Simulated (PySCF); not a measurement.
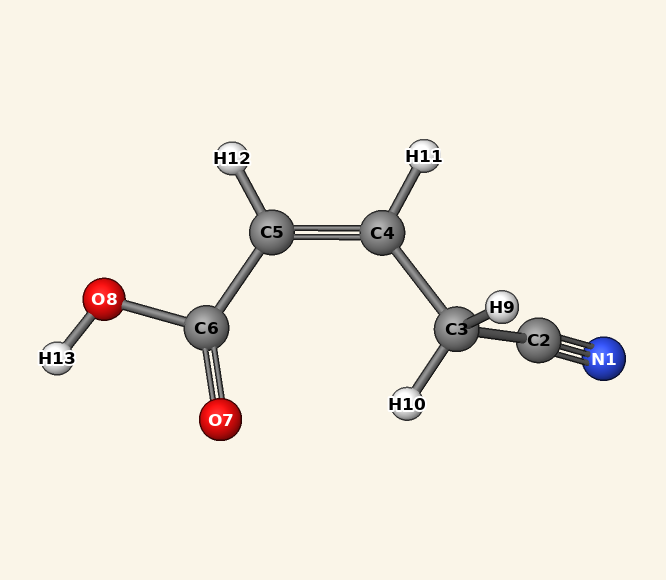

The questions are on isotropic NMR shieldings of the C atoms. Geometry: a frame of a GFN2-xTB molecular-dynamics simulation, not a minimum. Method: GIAO PBE0/pcSseg-1 NMR shielding, non-relativistic, gas phase (PySCF 2.14.0).

Give the isotropic NMR shieldings of the C atoms atom by atom.

| atom | σ (ppm) |
| --- | --- |
| C2 | 65.9 |
| C3 | 160.6 |
| C4 | 22.2 |
| C5 | 58.8 |
| C6 | 14.7 |

The PBE0/pcSseg-1 NMR shielding run behind this (13 atoms in its input) took 15 s of wall time on one thread of AMD EPYC 7R13, with a peak memory of 0.76 GiB. The host was shared with other jobs.
